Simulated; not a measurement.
# Generalised stacking fault on (112) of a Nb-Li solid solution (54 atoms): cost and accuracy of settings, part 2 of 2

One fixed geometry of generalised stacking fault on (112) of a Nb-Li solid solution (54 atoms) is solved on a ladder of settings. A setting counts as converged where the r.m.s. difference of forces stays under 1 % of the r.m.s. force.

Kohn-Sham DFT, PBE, PAW (set soft_2), plane waves.

The cell: 30 Nb and 24 Li. The cell is under 6 Å thick along one periodic direction. The host structure and its lattice constant were typed by rule, without a check against the phase diagram.

So far. Step 4 (Functional r2SCAN (500 eV)): Forces differ from the reference by 38 meV/Å r.m.s., 7.4 % of their size; the pressure by -0.55 GPa. It took 3.3 min and 17 cycles; the reference's time can't be set against it, since the two runs asked for unlike analyses. Step 5 (Accuracy high): Forces differ from the reference by 0.009 meV/Å r.m.s., 0.0016 % of their size, well within a tolerance of 1 %.

**6. Support functions medium**

The cell is solved in localised support functions. The level medium gives here a grid of 36×24×108 points and a radius of 4.04 Å.

This step: Kohn-Sham DFT, PBE, PAW (set soft_2), localised support functions (medium).

Contents of input.yaml:

```yaml
crystal:
  lattice:
    - [8.82021, 0.0, 0.0]
    - [0.0, 4.80111, 0.0]
    - [0.73499, 0.0, 25.14732]
  atoms:
    [... the 54 atom lines of step 2 ...]
kpoints:
  mp_grid: { grid: [2, 4, 1] }
hamiltonian:
  xc: pbe
scf:
  occupations: { method: fermi_dirac, width: 0.1 }
  eigensolver: { kind: { support_functions: { accuracy: medium } } }
  mixing: { beta: 0.2 }
  max_iter: 150
output:
  forces: true
  stress: true
```

Launch:

```sh
$ dft run input.yaml --threads 4 --pin off --max-ram 8192MiB --backend cpu --events-out ev --progress --plain --runs-dir out
```

Numbers of over 12 decimals in the logs are rounded to 6 here.

Log:

```text
Warning: scf.eigensolver.kind.support_functions: disabling space-group detection — the functions' gradient is summed over unrotated k-points, so no spatial operation reduces the k-mesh or symmetrises the density; time reversal is kept, so that k and −k are solved as one point where they differ and the mesh holds both, and exact exchange and, on two spinor components, a DFT+U term hold to it where the run has them: [...]
settings of this run that can trade accuracy for cost: scf.eigensolver.kind.support_functions [...]
[...]
Crystal: 54 atoms, lattice volume = 1064.908 Å³
Basis set: ecut = 420 eV, 20749 PW (Γ), exchange–correlation on 120×72×360 points (8 copies of the dense FFT grid, shifted against one another)
Bands: 278, of which v1, the nominal top of the filled ones, is band 231 counted from 1 (230 counted from 0)
Symmetry: 1 space group operations
k-points: 6 of 8 (time reversal used)
[...]
Eigensolver: Support functions (medium, 36×24×108 points, laid for a spacing of at most 0.246777 Å, radius 4.037191 Å, 2 species' potentials softened for the grid, 2 wholly corrected for its errors in the mean over positions, 2 with the egg-box correction, energy correction by stochastic trace)
[...]
SCF iter   1: F=—  HF=-141479.135730 eV  |F-HF|=—  |Δ(HF+E_count)|=         —  Δρ=7.60e-2  dr2=1.80e2  ethr=1.00e-1
[...]
SCF iter  16: F=—  HF=-141453.809334 eV  |F-HF|=—  |Δ(HF+E_count)|=   5.92e-4  Δρ=1.62e-5  dr2=3.74e-6  ethr=2.74e-9  κ⁻¹=4.2e-6(r=7)
SCF iter  17: F=-141453.809860 eV  HF=-141453.809860 eV  |F-HF|=7.23e-8  |Δ(HF+E_count)|=   5.26e-4  Δρ=7.86e-6  dr2=8.16e-7  ethr=8.10e-10
SCF 1 converged in 17 iterations: F = -141453.821228 eV  dr2 = 8.16e-7
[...]
SCF converged after 17 iterations
Stability not checked: this state was not tested for a lower state beside it, because the mixer in use, unlike msr1, does not test its closes by its own steps (another_mixer; see scf.mixing.algorithm and scf.lower_state_search)
Free energy (F): -141453.821228 eV
[...]
Internal energy: -141451.714247 eV  (E = F + TS)
E sigma→0 (E₀):  -141452.767738 eV
Entropy (-TS):   -2.106981 eV (-39.018 meV/atom)
Fermi energy:    9.217264 eV
[...]
Σ components = -141453.821228   (vs F -141453.821228, Δ=0.00e0)
--- Forces (eV/Å), atoms counted from 1 ---
  atom   1  Nb     0.10699466     0.02421113     0.21804525
  atom   2  Nb     1.63114152    -0.00625161     0.98122432
  atom   3  Li     0.06681074    -0.04089147     0.20846070
  atom   4  Nb    -2.13687802     0.05427104    -0.71551363
[...]
atom  54  Li     0.14504438     0.00137963     0.06680783
  max |Σ_I F_I| component: 1.03e-2 eV/Å
--- Stress (GPa, compression-positive) ---
      -10.981509       0.021835       0.049196
        0.021835      -9.949596       0.036668
        0.049192       0.036668     -10.005319
  P = ⅓ Tr σ = -10.3121 GPa (-103.121 kbar)
--- Band table (eV; the first three rows and the last of 6) ---
[...]
guard bands above this table: 16 of the run's 278 bands (output.publish_guard_bands: true publishes all)
[...]
```

Run time: 2.2 min. Hardware: 4 threads of Arm Neoverse V2, shared host; peak memory 2 GiB; 8.1 min of CPU time.

The program notes that the band table was not solved further than the SCF left it and it switched symmetry off.

Keys that differ from the reference: support_functions.accuracy = "medium", scf.max_iter = 150 and scf.mixing.beta = 0.2.

Forces differ from the reference by 0.97 meV/Å r.m.s., 0.19 % of their size, well within a tolerance of 1 %; the energy by -0.56 meV/atom. It took 2.2 min and 17 cycles; the reference's time can't be set against it, since the two runs asked for unlike analyses.

**7. Other settings**

Changed here: hamiltonian.hubbard.double_counting = "fll", hamiltonian.hubbard.sites = [{"species": "Nb", "l": "d", "u_eff": 4.0}] and scf.lower_state_search = "off".

This step: Kohn-Sham DFT, PBE+U, PAW (set soft_2), plane waves.

input.yaml, the sections that differ from step 6:

```yaml
hamiltonian:
  xc: pbe
  hubbard: { sites: [{ species: Nb, l: d, u_eff: 4.0 }], double_counting: fll }
scf:
  occupations: { method: fermi_dirac, width: 0.1 }
  lower_state_search: "off"
output:
  forces: true
  stress: true
  populations: true
  dos:
    method: { smearing: { sigma: 0.15 } }
    de: 0.1
    projected: { site_lists: { Li: [Li], Nb: [Nb] } }
  eigenvalues: true
# crystal, kpoints: as in step 6
```

Log:

```text
Nb: projections on atomic orbitals take those of the free atom [Ar 3d10] 4s2 4p6 4d4 5s1, of charge +0.00 (hamiltonian.pseudopotentials.projection_atoms); the dataset's partial waves leave at most 4.9e-6 of an orbital's norm unspanned inside its sphere
Li: projections on atomic orbitals take those of the free atom 1s2 2s1, of charge +0.00 (hamiltonian.pseudopotentials.projection_atoms); the dataset's partial waves leave at most 8.9e-11 of an orbital's norm unspanned inside its sphere
Engine: dft, aarch64-unknown-linux-gnu
Pseudopotentials: kind: paw
Pseudopotential: Nb, paw, valence charge 13, recommended cutoff 420 eV (normal), Nb.paw
Pseudopotential: Li, paw, valence charge 3, recommended cutoff 420 eV (normal), Li.paw
[... 5 lines on functional and potentials left out ...]
Crystal: 54 atoms, lattice volume = 1064.908 Å³
Basis set: ecut = 420 eV, 20749 PW (Γ), exchange–correlation on 120×72×360 points (8 copies of the dense FFT grid, shifted against one another)
Bands: 285, of which v1, the nominal top of the filled ones, is band 231 counted from 1 (230 counted from 0)
Symmetry: 1 space group operations
Space group: P1 (ITA 1), of the structure as read, at distance tolerance 1.0e-4 Å
k-points: 6 of 8 (time reversal used)
[... 5 lines on functional and potentials left out ...]
Initial density: superposition of atomic densities (chi_scale 0.1, normalization cell, long waves of neutral atoms (reshape's long-wave potential 2.70 eV rms, cloud 2.92 Å wide))
Initial wavefunctions: pseudopotential atomic-orbital guess
Functional: x = pbe(κ = 0.804, μ = 0.219515), c = pbe(β = 0.066725)
SCF iter   1: F=—  HF=-141346.945021 eV  |F-HF|=—  |Δ(HF+E_count)|=         —  Δρ=8.46e-2  dr2=2.29e2  ethr=3.10e-3  ⟨swp⟩=9.5  Hψ=8824  notcnv=0
preconditioner: auto → Kerker (q_TF=auto, 2.374 Å⁻¹)  [metal: Δε(μ)=0.011 eV  Ē_g=2.962 eV  σ=0.100 eV  W_gap=0.03  n_scr=234 (ndim 8)  ℏωp=15.0 eV  f_vac=0.000  D(μ)=59.45/eV (n_scr^D=596)]
SCF iter   2: F=—  HF=-141312.092766 eV  |F-HF|=—  |Δ(HF+E_count)|=    3.49e1  Δρ=3.86e-2  dr2=5.06e1  ethr=3.10e-3  ⟨swp⟩=3.7  Hψ=4044  notcnv=0
SCF iter   3: F=—  HF=-141308.411850 eV  |F-HF|=—  |Δ(HF+E_count)|=    3.68e0  Δρ=1.53e-2  dr2=1.17e1  ethr=3.10e-3  ⟨swp⟩=4.7  Hψ=4064  notcnv=0
SCF iter   4: F=—  HF=-141309.527386 eV  |F-HF|=—  |Δ(HF+E_count)|=    1.12e0  Δρ=9.83e-3  dr2=2.36e0  ethr=2.53e-3  ⟨swp⟩=2.8  Hψ=2176  notcnv=0
SCF iter   5: F=—  HF=-141310.337553 eV  |F-HF|=—  |Δ(HF+E_count)|=   8.10e-1  Δρ=8.14e-3  dr2=2.03e0  ethr=5.11e-4  ⟨swp⟩=5.8  Hψ=3264  notcnv=0
SCF iter   6: F=—  HF=-141311.375558 eV  |F-HF|=—  |Δ(HF+E_count)|=    1.04e0  Δρ=6.34e-3  dr2=1.14e0  ethr=4.40e-4  ⟨swp⟩=4.0  Hψ=3172  notcnv=0
SCF iter   7: F=—  HF=-141311.889052 eV  |F-HF|=—  |Δ(HF+E_count)|=   5.13e-1  Δρ=5.22e-3  dr2=6.34e-1  ethr=2.47e-4  ⟨swp⟩=5.7  Hψ=3894  notcnv=0
SCF iter   8: F=—  HF=-141312.213580 eV  |F-HF|=—  |Δ(HF+E_count)|=   3.25e-1  Δρ=3.52e-3  dr2=3.32e-1  ethr=1.37e-4  ⟨swp⟩=3.2  Hψ=3817  notcnv=0
SCF iter   9: F=—  HF=-141312.369278 eV  |F-HF|=—  |Δ(HF+E_count)|=   1.56e-1  Δρ=2.82e-3  dr2=3.14e-1  ethr=7.18e-5  ⟨swp⟩=3.2  Hψ=2821  notcnv=0
[...]
SCF iter  96: F=—  HF=-141312.916449 eV  |F-HF|=—  |Δ(HF+E_count)|=   9.22e-4  Δρ=1.87e-4  dr2=1.49e-3  ethr=2.14e-9  ⟨swp⟩=4.2  Hψ=6178  notcnv=0
SCF iter  97: F=—  HF=-141312.918626 eV  |F-HF|=—  |Δ(HF+E_count)|=   2.18e-3  Δρ=3.77e-4  dr2=6.17e-3  ethr=2.14e-9  ⟨swp⟩=5.2  Hψ=5993  notcnv=0  recentre
SCF iter  98: F=—  HF=-141312.915092 eV  |F-HF|=—  |Δ(HF+E_count)|=   3.53e-3  Δρ=1.32e-4  dr2=6.96e-4  ethr=2.14e-9  ⟨swp⟩=9.2  Hψ=10681  notcnv=0
SCF iter  99: F=—  HF=-141312.914144 eV  |F-HF|=—  |Δ(HF+E_count)|=   9.49e-4  Δρ=8.57e-5  dr2=2.32e-4  ethr=2.14e-9  ⟨swp⟩=4.7  Hψ=8009  notcnv=0
SCF iter 100: F=—  HF=-141312.912903 eV  |F-HF|=—  |Δ(HF+E_count)|=   1.24e-3  Δρ=5.55e-5  dr2=6.11e-5  ethr=2.14e-9  ⟨swp⟩=5.2  Hψ=8394  notcnv=0
Occupation matrices written to <dir>
Error: did not converge after 100 iterations: dr2 = 6.11e-5 (threshold 1.00e-7), under the density mixer `msr1`, which `scf.mixing.algorithm: auto` chose by the deck's other keys (type `scf.mixing.algorithm: msr1` to keep it); raise `scf.max_iter`, [...]
```

It took 12 min on 4 threads; peak memory 5 GiB.

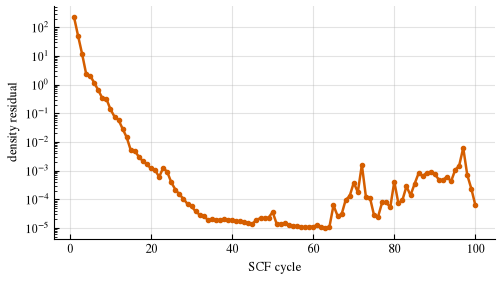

Residual by cycle in this run.

No converged result was reached; the numbers in the log don't describe the system.

After 100 cycles the residual stands at 6.1e-5, against 1.4e-5 at cycle 51 and a least value of 9.9e-6.

The program's message: “Error: did not converge after 100 iterations: dr2 = 6.11e-5 (threshold 1.00e-7), under the density mixer `msr1`, which `scf.mixing.algorithm: auto` chose by the deck's other keys (type `scf.mixing.alg …”

The SCF had stalled; other mixing or a wider smearing would be the next things to try.

Runs without a result: hamiltonian.hubbard.double_counting = "fll", hamiltonian.hubbard.sites = [{"species": "Nb", "l": "d", "u_eff": 4.0}] and scf.lower_state_search = "off" (not converged).

**8. All settings compared**

Differences are against the plane-wave reference (Kohn-Sham DFT, PBE, PAW (set soft_2), plane waves), whose r.m.s. force component is 0.518 eV/Å. Energies are set beside the reference only for runs with its functional, potentials and electron count. Times are for 4 threads of Arm Neoverse V2, shared host. The reference's time includes the DOS, ELF and grids, which some other runs skip.

| run | Δ force, r.m.s. (meV/Å) | share of r.m.s. force (%) | Δ energy (meV/atom) | Δ pressure (GPa) | cycles | time | host memory (GiB) |
| --- | --- | --- | --- | --- | --- | --- | --- |
| reference | - | - | - | - | 9 | 91 s | 4.5 |
| Γ point alone | 567 | 109 | -218 | -2.42 | 10 | 9.6 s | 1.2 |
| functional r2SCAN (500 eV) | 38.5 | 7.42 | - | -0.551 | 17 | 3.3 min | 5.7 |
| accuracy high | 0.009 | 0.0016 | 0 | 0 | 11 | 94 s | 4.6 |
| support functions medium | 0.971 | 0.187 | -0.558 | 0.0149 | 17 | 2.2 min | 2.0 |

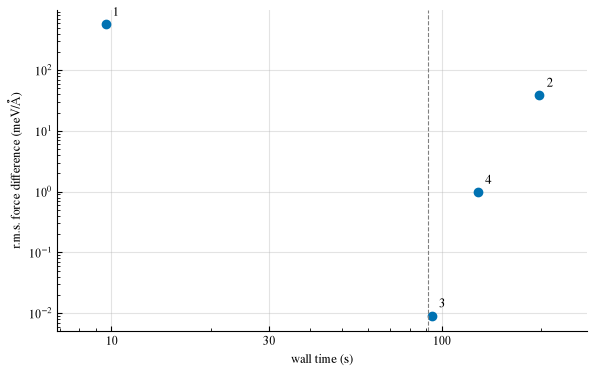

Force difference from the reference against wall time; the dashed line marks the reference's time. Points: 1 Γ point alone; 2 functional r2SCAN (500 eV); 3 accuracy high; 4 support functions medium.

**9. The reference in detail**

The comparisons rest on this run, so its electronic structure is set out here.

Length of the force by element:

| element | coordination | atoms | mean length of the force (eV/Å) | spread | least | most |
| --- | --- | --- | --- | --- | --- | --- |
| Li | all | 24 | 0.209 | 0.0759 | 0.0832 | 0.354 |
| Nb | all | 30 | 0.914 | 0.759 | 0.133 | 2.43 |

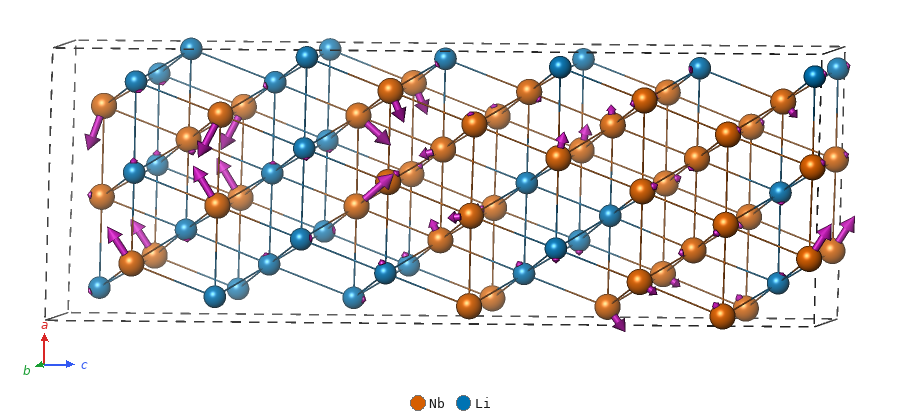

Forces as arrows; the longest in the cell is 2.43 eV/Å. Some periodic images of atoms are drawn too.

Density of states as counts of states in windows of 1 eV (from the Fermi level), total and the larger projections:

| from (eV) | to (eV) | total | Nb d | Nb s | Li s |
| --- | --- | --- | --- | --- | --- |
| -10 | -6 | 0.0 | 0.0 | 0.0 | 0.0 |
| -6 | -5 | 0.2 | 0.0 | 0.2 | 0.0 |
| -5 | -4 | 4.0 | 0.1 | 3.1 | 0.8 |
| -4 | -3 | 10.1 | 1.6 | 6.1 | 2.2 |
| -3 | -2 | 34.9 | 22.1 | 8.0 | 4.3 |
| -2 | -1 | 59.1 | 49.1 | 4.3 | 4.4 |
| -1 | 0 | 67.8 | 57.8 | 3.2 | 3.7 |
| 0 | 1 | 52.9 | 41.9 | 2.9 | 2.9 |

The stored curve holds about 176 of the 462 electrons; the rest, give or take the few that broadening carries across the Fermi level, lie in deeper levels below its range.

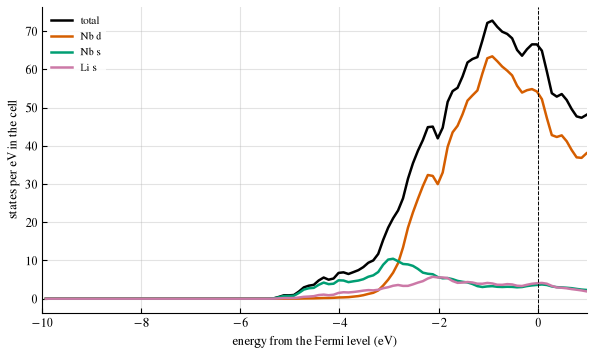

Total and projected density of states, with the broadening of the input.

The levels nearest the highest filled one (over half full), pooled over k-points and spins:

| level less the highest filled one (eV) | occupation |
| --- | --- |
| -0.0328 | 1.19 |
| -0.0289 | 1.17 |
| -0.0229 | 1.14 |
| -0.0223 | 1.14 |
| -0.0103 | 1.08 |
| 0 | 1.03 |
| 0.0074 | 0.992 |
| 0.0077 | 0.991 |
| 0.0106 | 0.976 |
| 0.0173 | 0.943 |
| 0.0275 | 0.892 |
| 0.0287 | 0.886 |

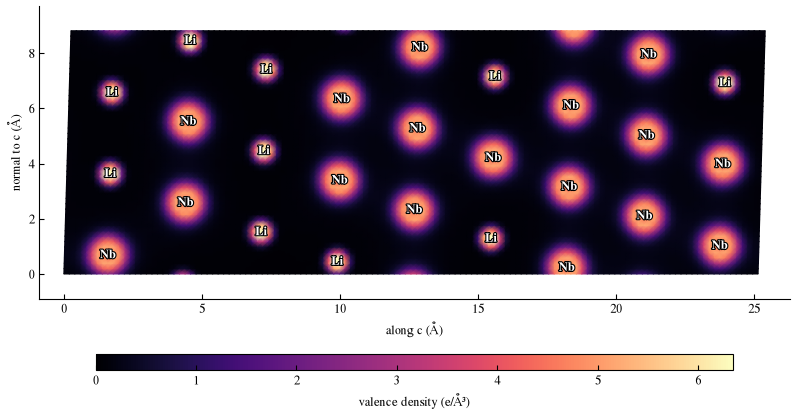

Valence density in the ca plane at fractional y = 0.000, with atoms of Nb and Li within 0.2 Å of it. It is the smooth field of the valence electrons, not physical close to the nuclei. The map starts off the cell's origin, so that atoms lie inside it.

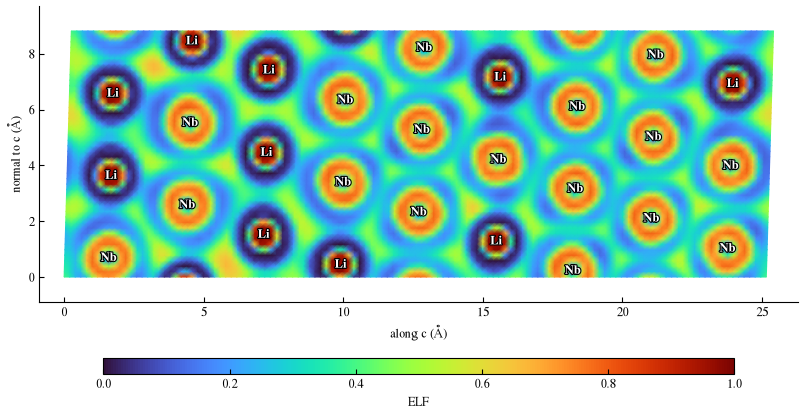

ELF in the ca plane at fractional y = 0.000, with atoms of Nb and Li within 0.2 Å of it. It is the smooth field of the valence electrons, not physical close to the nuclei. The map starts off the cell's origin, so that atoms lie inside it.

Within 0.4 eV of the Fermi level the largest share is Nb d (87 % of the projected weight).

**10. Local order**

These statistics describe the geometry on which the runs were made.

Density 4.61 g/cm³, 19.72 Å³ an atom.

g(r), total and by pair (bins of 0.2 Å):

| r (Å) | total | Nb-Nb | Nb-Li | Li-Li |
| --- | --- | --- | --- | --- |
| 2.80 | 0.04 | 0.11 | 0.00 | 0.00 |
| 3.00 | 7.06 | 6.75 | 7.31 | 7.00 |
| 3.20 | 0.15 | 0.19 | 0.18 | 0.00 |
| 3.40 | 3.94 | 4.42 | 3.37 | 4.62 |
| 3.60 | 0.00 | 0.00 | 0.00 | 0.00 |
| 3.80 | 0.00 | 0.00 | 0.00 | 0.00 |
| 4.00 | 0.11 | 0.00 | 0.22 | 0.00 |
| 4.20 | 0.00 | 0.00 | 0.00 | 0.00 |
| 4.40 | 0.09 | 0.10 | 0.06 | 0.16 |
| 4.60 | 0.00 | 0.00 | 0.00 | 0.00 |
| 4.80 | 3.70 | 4.53 | 2.66 | 5.02 |
| 5.00 | 0.28 | 0.30 | 0.28 | 0.23 |
| 5.20 | 0.00 | 0.00 | 0.00 | 0.00 |
| 5.40 | 0.23 | 0.19 | 0.32 | 0.10 |
| 5.60 | 5.39 | 5.25 | 5.58 | 5.20 |
| 5.80 | 1.61 | 1.69 | 1.55 | 1.66 |
| 6.00 | 0.20 | 0.21 | 0.18 | 0.21 |
| 6.20 | 0.23 | 0.20 | 0.24 | 0.23 |
| 6.40 | 0.12 | 0.14 | 0.08 | 0.18 |
| 6.60 | 0.01 | 0.00 | 0.00 | 0.03 |
| 6.80 | 0.91 | 0.84 | 0.99 | 0.80 |
| 7.00 | 0.05 | 0.02 | 0.08 | 0.03 |
| 7.20 | 0.12 | 0.18 | 0.06 | 0.17 |
| 7.40 | 3.04 | 3.01 | 3.05 | 3.04 |
| 7.60 | 3.22 | 3.29 | 3.14 | 3.29 |
| 7.80 | 0.01 | 0.03 | 0.00 | 0.00 |

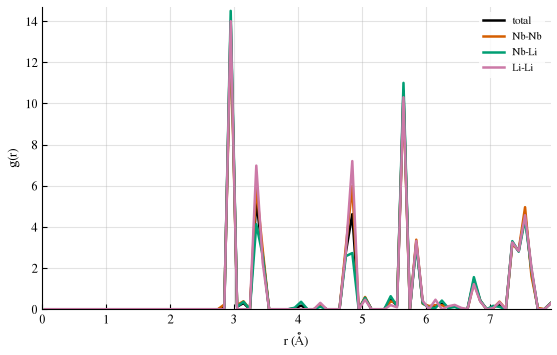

Pair distribution functions.

The surroundings of Nb23, which bears the longest force, nearest first, numbered as they follow in the input and with coordinates relative to it.

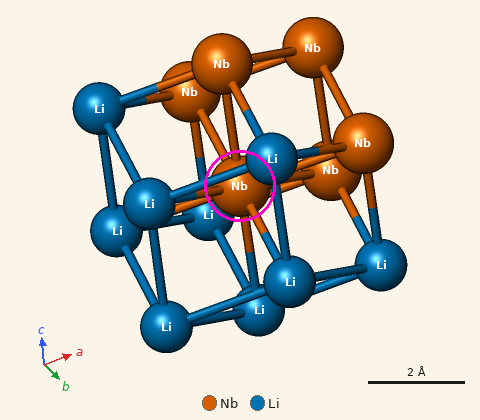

The atoms of the table, within 3.4 Å (arrows a, b, c point along x, y, z); some may hide others; the central atom is ringed.

| atom | x | y | z | distance (Å) | Fx | Fy | Fz (eV/Å) |
| --- | --- | --- | --- | --- | --- | --- | --- |
| Nb23 | 0.00 | 0.00 | 0.00 | 0.00 | 1.65 | 0.08 | 1.78 |
| Li20 | -0.99 | -2.36 | -1.40 | 2.92 | 0.02 | -0.07 | 0.15 |
| Nb26 | 0.97 | -2.38 | 1.39 | 2.93 | 0.23 | 0.00 | 0.21 |
| Nb22 | 2.94 | 0.02 | -0.02 | 2.94 | -1.32 | -0.02 | 1.56 |
| Nb29 | -0.99 | 0.01 | 2.77 | 2.94 | 0.70 | 0.03 | -0.34 |
| Li17 | 0.97 | 0.01 | -2.78 | 2.95 | 0.22 | 0.02 | 0.01 |
| Nb26 | 0.97 | 2.42 | 1.39 | 2.95 | 0.23 | 0.00 | 0.21 |
| Li24 | -2.96 | 0.01 | -0.01 | 2.96 | -0.04 | 0.01 | 0.24 |
| Li20 | -0.99 | 2.44 | -1.40 | 2.98 | 0.02 | -0.07 | 0.15 |
| Li19 | 1.95 | -2.39 | -1.39 | 3.38 | -0.21 | 0.00 | 0.05 |
| Li27 | -1.98 | -2.37 | 1.39 | 3.39 | 0.31 | -0.05 | -0.13 |
| Nb28 | 1.94 | 0.02 | 2.78 | 3.39 | -0.26 | -0.02 | -0.87 |
| Li19 | 1.95 | 2.42 | -1.39 | 3.40 | -0.21 | 0.00 | 0.05 |
| Li27 | -1.98 | 2.43 | 1.39 | 3.43 | 0.31 | -0.05 | -0.13 |
| Li18 | -1.98 | 0.02 | -2.80 | 3.43 | 0.19 | 0.00 | -0.07 |

**11. Outcome**

```json
{
 "free energy per atom": "-2619.5147 eV/atom",
 "density": "4.606 g/cm³",
 "pressure": "-10.33 GPa",
 "r.m.s. force component": "0.5183 eV/Å",
 "wall time of the 6 DFT runs": "20 min"
}
```

**Reading.** Tightening the reference moves its forces by 0.0016 % with the preset high at the same cutoff, within the tolerance. No finished run tests a higher cutoff or a denser k-mesh on its own, so convergence there is open, and in a cell without a clear gap sampling can be the largest error. Of the other numerical variants, support functions medium (0.19 %) stays within 1 % of the reference; Γ point alone (109 %) lies over 1 %. The change to functional r2SCAN (500 eV) moves the forces by 38 meV/Å r.m.s. (7.4 %). At 54 atoms the run with support functions medium takes roughly 1.4 times the time of plane waves (whose run also made extra analyses, so the like-for-like ratio is larger), in 17 SCF cycles against 9. Differences between support functions and plane waves include what basis error the plane-wave run still has.

142 levels are partly filled, by over 2 % (on the run's k-points), as in a metal.

What to keep in mind: The geometry was built by rule, was displaced at random and isn't relaxed at this level: its force components are 0.52 eV/Å r.m.s. The pressure of -10 GPa says that the cell would shrink at this level of theory.

[Logs are printed without paths, hosts, clocks, repeated set-up lines and the standing remarks that a program may print on its own settings, such as how far it seeks lower states.]

[Hosts, paths, dates, database ids (printed as entryN), source tags and the programs' standing remarks are cut or masked in the printed files.]
